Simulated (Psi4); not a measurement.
# Property calculation, with input and output: SiH2O

SiH2O, SMILES O[SiH], computed with PBE0/def2-TZVPP, RKS, dispersion D4 (Psi4 1.11).

The geometry was optimised with PBE0/def2-TZVP.

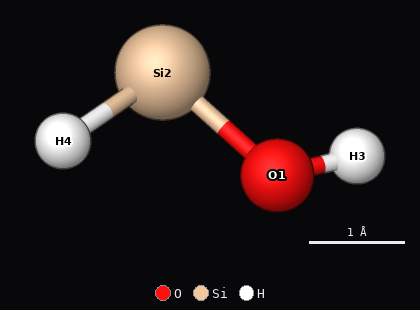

Fig. 1: The input geometry (ball-and-stick view, seen at a tilt; atoms are numbered from 1 in the order of the input).

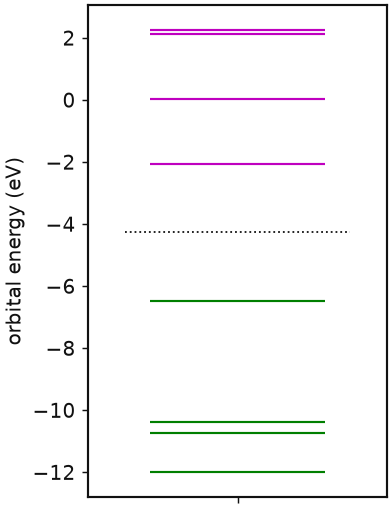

Fig. 2: Orbital energies near the frontier; the dotted line parts filled from empty levels, and levels within 0.02 eV of each other stand side by side. Highest filled −6.47 eV, lowest empty −2.06 eV, 4.41 eV apart.

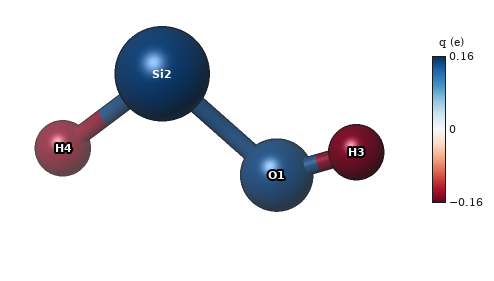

Fig. 3: Löwdin charges, as the colour of each atom (ball-and-stick view, seen at a tilt; atoms are numbered from 1 in the order of the input). By element: O +0.15, Si +0.15 and H −0.15 e.

These pictures come from the run below.

The input (calc.py)
```python
import psi4

psi4.set_memory(3300000000)
psi4.set_num_threads(2)
psi4.core.set_output_file('h2osi.out', False)

with open('h2osi.xyz') as f:
    atoms = ''.join(f.readlines()[2:])
geom = psi4.geometry('0 1\n' + atoms + 'symmetry c1')

psi4.set_options({
    'basis': 'def2-TZVPP',
    'reference': 'rks',
    'scf_type': 'df',
    'dft_radial_points': 99,
    'dft_spherical_points': 590,
})

result, w = psi4.energy('pbe0-d4', molecule=geom, return_wfn=True)
psi4.oeprop(w, 'DIPOLE', 'MULLIKEN_CHARGES', 'LOWDIN_CHARGES', 'WIBERG_LOWDIN_INDICES', title='PBE0-D4')
print('E =', round(result, 9))
```

File h2osi.xyz
```
4
H2OSi
O      0.057441    -0.679533     0.218981
Si     0.255193     0.938708    -0.079346
H      0.724238    -1.056316     0.799336
H     -0.975363     1.042921    -0.985570
```

Run as:
```bash
python calc.py
```

What the program printed
```
=> Loading Basis Set <=

    Name: DEF2-TZVPP
    Role: ORBITAL
    Keyword: BASIS

   => PBE0-D4(BJ,EEQ)ATM: Empirical Dispersion <=

        a1 =       0.400856
        a2 =       5.029288
       alp =      16.000000
        s6 =       1.000000
        s8 =       1.200655
        s9 =       1.000000
        ga =       3.000000
        gc =       2.000000
        wf =       6.000000

         ---------------------------------------------------------
                                   SCF
                              RKS Reference
                        2 Threads,   3147 MiB Core
         ---------------------------------------------------------

  ==> Geometry <==

    Molecular point group: c1
    Full point group: C1

    Geometry (in Angstrom), charge = 0, multiplicity = 1:

       Center              X                  Y                   Z               Mass
    ------------   -----------------  -----------------  -----------------  -----------------
         O           -0.112283188812    -1.013962911557     0.195169440173    15.994914619570
         SI           0.085468811188     0.604278088443    -0.103157559827    27.976926534650
         H            0.554513811188    -1.390745911557     0.775524440173     1.007825032230
         H           -1.145087188812     0.708491088443    -1.009381559827     1.007825032230

  Running in c1 symmetry.

  Rotational constants: A =      5.79614  B =      0.54760  C =      0.50033 [cm^-1]
  Rotational constants: A = 173763.80629  B =  16416.58613  C =  14999.49004 [MHz]
  Nuclear repulsion =   50.296191042480274

  Charge       = 0
  Multiplicity = 1
  Electrons    = 24
  Nalpha       = 12
  Nbeta        = 12

  ==> Algorithm <==

  SCF Algorithm Type is DF.
  DIIS enabled.
  MOM disabled.
  Fractional occupation disabled.
  Guess Type is SAD.
  Energy threshold   = 1.00e-06
  Density threshold  = 1.00e-06
  Integral threshold = 1.00e-12

  ==> Primary Basis <==

  Basis Set: DEF2-TZVPP
    Blend: DEF2-TZVPP
    Number of shells: 37
    Number of basis functions: 101
    Number of Cartesian functions: 114
    Spherical Harmonics?: true
    Max angular momentum: 3

  ==> DFT Potential <==

   => LibXC <=

    Version 7.1.2

   => Composite Functional: PBE0-D4BJEEQATM <=

    PBE0-d4bjeeqatm Hyb-GGA Exchange-Correlation Functional

    Deriv               =              1
    GGA                 =           TRUE
    Meta                =          FALSE

    Exchange Hybrid     =           TRUE
    MP2 Hybrid          =          FALSE

   => Exchange Functionals <=

    0.7500   Perdew, Burke & Ernzerhof

   => Exact (HF) Exchange <=

    0.2500               HF

   => Correlation Functionals <=

    1.0000   Perdew, Burke & Ernzerhof

   => LibXC Density Thresholds  <==

    XC_HYB_GGA_XC_PBEH:  1.00E-15

   => Molecular Quadrature <=

    Radial Scheme          =       TREUTLER
    Pruning Scheme         =           NONE
    Nuclear Scheme         =       TREUTLER

    Blocking Scheme        =         OCTREE
    BS radius alpha        =              1
    Pruning alpha          =              1
    Radial Points          =             99
    Spherical Points       =            590
    Total Points           =         224693
    Total Blocks           =           1668
    Max Points             =            256
    Max Functions          =            101
    Weights Tolerance      =       1.00E-15

   => Loading Basis Set <=

    Name: (DEF2-TZVPP AUX)
    Role: JKFIT
    Keyword: DF_BASIS_SCF

  ==> Integral Setup <==

  DFHelper Memory: AOs need 0.021 GiB; user supplied 1.766 GiB.
  SCF_SUBTYPE=INCORE selected. In-core MEM_DF algorithm will be used.
  Using in-core AOs.

  ==> MemDFJK: Density-Fitted J/K Matrices <==

    J tasked:                   Yes
    K tasked:                   Yes
    wK tasked:                   No
    Memory [MiB]:              1808
    Algorithm:                 Core
    Schwarz Cutoff:           1E-12
    Mask sparsity (%):       0.1176
    Fitting Condition:        1E-10

   => Auxiliary Basis Set <=

  Basis Set: (DEF2-TZVPP AUX)
    Blend: DEF2-UNIVERSAL-JKFIT
    Number of shells: 75
    Number of basis functions: 241
    Number of Cartesian functions: 288
    Spherical Harmonics?: true
    Max angular momentum: 4

  Cached 100.0% of DFT collocation blocks in 0.539 [GiB].

  Minimum eigenvalue in the overlap matrix is 2.2132442437E-03.
  Reciprocal condition number of the overlap matrix is 4.0468128511E-04.
    Using symmetric orthogonalization.

  ==> Pre-Iterations <==

  SCF Guess: Superposition of Atomic Densities via on-the-fly atomic UHF (no occupation information).

   -------------------------
    Irrep   Nso     Nmo
   -------------------------
     A        101     101
   -------------------------
    Total     101     101
   -------------------------

  ==> Iterations <==

                           Total Energy        Delta E     RMS |[F,P]|

   @DF-RKS iter SAD:  -365.21669559830445   -3.65217e+02   0.00000e+00
   @DF-RKS iter   1:  -365.56961031897322   -3.52915e-01   7.03041e-03 ADIIS/DIIS
   @DF-RKS iter   2:  -364.99056983220873    5.79040e-01   1.32109e-02 ADIIS/DIIS
   @DF-RKS iter   3:  -365.73622111951465   -7.45651e-01   1.25984e-03 ADIIS/DIIS
   @DF-RKS iter   4:  -365.74295310083590   -6.73198e-03   2.61771e-04 ADIIS/DIIS
   @DF-RKS iter   5:  -365.74316120180538   -2.08101e-04   4.76915e-05 DIIS
   @DF-RKS iter   6:  -365.74317126267795   -1.00609e-05   7.78722e-06 DIIS
   @DF-RKS iter   7:  -365.74317150171703   -2.39039e-07   1.09215e-06 DIIS
   @DF-RKS iter   8:  -365.74317150701160   -5.29457e-09   2.48250e-07 DIIS
  Energy and wave function converged.

  ==> Post-Iterations <==

   Electrons on quadrature grid:
      Ntotal   =   24.0000000544 ; deviation = 5.440e-08

    Orbital Energies [Eh]
    ---------------------

    Doubly Occupied:

       1A    -66.270497     2A    -19.230341     3A     -5.345919
       4A     -3.683355     5A     -3.678378     6A     -3.674555
       7A     -1.048735     8A     -0.579272     9A     -0.441133
      10A     -0.394467    11A     -0.381374    12A     -0.237908

    Virtual:

      13A     -0.075628    14A      0.001133    15A      0.078046
      16A      0.083303    17A      0.165308    18A      0.199663
      19A      0.208530    20A      0.216431    21A      0.251216
      22A      0.264890    23A      0.294224    24A      0.322885
      25A      0.387309    26A      0.435021    27A      0.498039
      28A      0.510444    29A      0.544886    30A      0.592276
      31A      0.693717    32A      0.724672    33A      0.809963
      34A      0.812640    35A      0.880841    36A      0.906535
      37A      0.931787    38A      0.936665    39A      0.943368
      40A      1.017326    41A      1.049482    42A      1.124553
      43A      1.126158    44A      1.168013    45A      1.232042
      46A      1.239365    47A      1.299030    48A      1.307531
      49A      1.365673    50A      1.433301    51A      1.479387
      52A      1.627369    53A      1.804354    54A      1.876694
      55A      1.938155    56A      1.964604    57A      2.078566
      58A      2.430253    59A      2.647114    60A      2.656760
      61A      2.874776    62A      3.136736    63A      3.229636
      64A      3.306917    65A      3.310500    66A      3.322680
      67A      3.441963    68A      3.449696    69A      3.493247
      70A      3.607044    71A      3.695710    72A      3.808774
      73A      3.916244    74A      3.969449    75A      3.996763
      76A      4.035486    77A      4.228823    78A      4.366385
      79A      4.411888    80A      4.457377    81A      4.467531
      82A      4.677662    83A      4.888258    84A      5.121062
      85A      5.211094    86A      5.213140    87A      5.438408
      88A      5.490604    89A      6.068489    90A      6.397187
      91A      6.404884    92A      6.489517    93A      6.556602
      94A      6.559458    95A      6.639412    96A      6.640228
      97A      6.948584    98A      7.214524    99A      7.402723
     100A     11.061536   101A     43.687729

    Final Occupation by Irrep:
              A
    DOCC [    12 ]
    NA   [    12 ]
    NB   [    12 ]

  @DF-RKS Final Energy:  -365.74317150701160

   => Energetics <=

    Nuclear Repulsion Energy =             50.2961910424802738
    One-Electron Energy =                -606.0260705336122555
    Two-Electron Energy =                 212.6984540147376208
    DFT Exchange-Correlation Energy =     -22.7104520055555241
    Empirical Dispersion Energy =          -0.0012940250616989
    VV10 Nonlocal Energy =                  0.0000000000000000
    Total Energy =                       -365.7431715070115956

Computation Completed

Properties will be evaluated at   0.000000,   0.000000,   0.000000 [a0]

Properties computed using the SCF density matrix

 Multipole Moments:

 ------------------------------------------------------------------------------------
     Multipole            Electronic (a.u.)      Nuclear  (a.u.)        Total (a.u.)
 ------------------------------------------------------------------------------------

 L = 1.  Multiply by 2.5417464519 to convert [e a0] to [Debye]
 Dipole X            :          0.8925195           -0.5523207            0.3401988
 Dipole Y            :          0.4538428           -0.6312911           -0.1774483
 Dipole Z            :          0.5126324           -0.2205451            0.2920873
 Magnitude           :                                                    0.4822220

 ------------------------------------------------------------------------------------

	total time  =         34 seconds =       0.57 minutes

Properties will be evaluated at   0.000000,   0.000000,   0.000000 [a0]

Properties computed using the PBE0-D4 density matrix

 Multipole Moments:

 ------------------------------------------------------------------------------------
     Multipole            Electronic (a.u.)      Nuclear  (a.u.)        Total (a.u.)
 ------------------------------------------------------------------------------------

 L = 1.  Multiply by 2.5417464519 to convert [e a0] to [Debye]
 Dipole X            :          0.8925195           -0.5523207            0.3401988
 Dipole Y            :          0.4538428           -0.6312911           -0.1774483
 Dipole Z            :          0.5126324           -0.2205451            0.2920873
 Magnitude           :                                                    0.4822220

 ------------------------------------------------------------------------------------
  Mulliken Charges: (a.u.)
   Center  Symbol    Alpha    Beta     Spin     Total
       1     O     4.16909  4.16909  0.00000 -0.33818
       2    SI     6.88886  6.88886  0.00000  0.22229
       3     H     0.39541  0.39541  0.00000  0.20918
       4     H     0.54664  0.54664  0.00000 -0.09328

   Total alpha = 12.00000, Total beta = 12.00000, Total charge =  0.00000

  Lowdin Charges: (a.u.)
   Center  Symbol    Alpha    Beta     Spin     Total
       1     O     3.92613  3.92613  0.00000  0.14773
       2    SI     6.92440  6.92440  0.00000  0.15119
       3     H     0.57591  0.57591  0.00000 -0.15182
       4     H     0.57355  0.57355  0.00000 -0.14711

  Total alpha = 12.00000, Total beta = 12.00000, Total charge =  0.00000

  Wiberg Bond Indices using Orthogonal Lowdin Orbitals:

  Irrep: 1 Size: 4 x 4

                 1                   2                   3                   4

    1     0.00000000000000     1.78613382200414     1.41794776671408     0.06232016196943
    2     1.78613382200414     0.00000000000000     0.24703129706396     1.07836860034459
    3     1.41794776671408     0.24703129706396     0.00000000000000     0.01362632231132
    4     0.06232016196943     1.07836860034459     0.01362632231132     0.00000000000000

  Atomic Valences:

 #  #
 Irrep: 1
      1:    3.266401750687650
      2:    3.111533719412684
      3:    1.678605386089357
      4:    1.154315084625335
```

Standard output
```
E = -365.743171507
```

Results in brief

- outcome: converged
- total energy: −365.743172 hartree
- dispersion energy: −0.001294 hartree
- basis functions: 101
- HOMO: −6.47 eV
- LUMO: −2.06 eV
- dipole moment: 1.23 D
- hardware: 2 threads of AMD EPYC (Zen 3), 189 GiB of memory available, shared host
- wall time: 40 s (CPU time 54 s)
- peak memory: 0.8 GiB
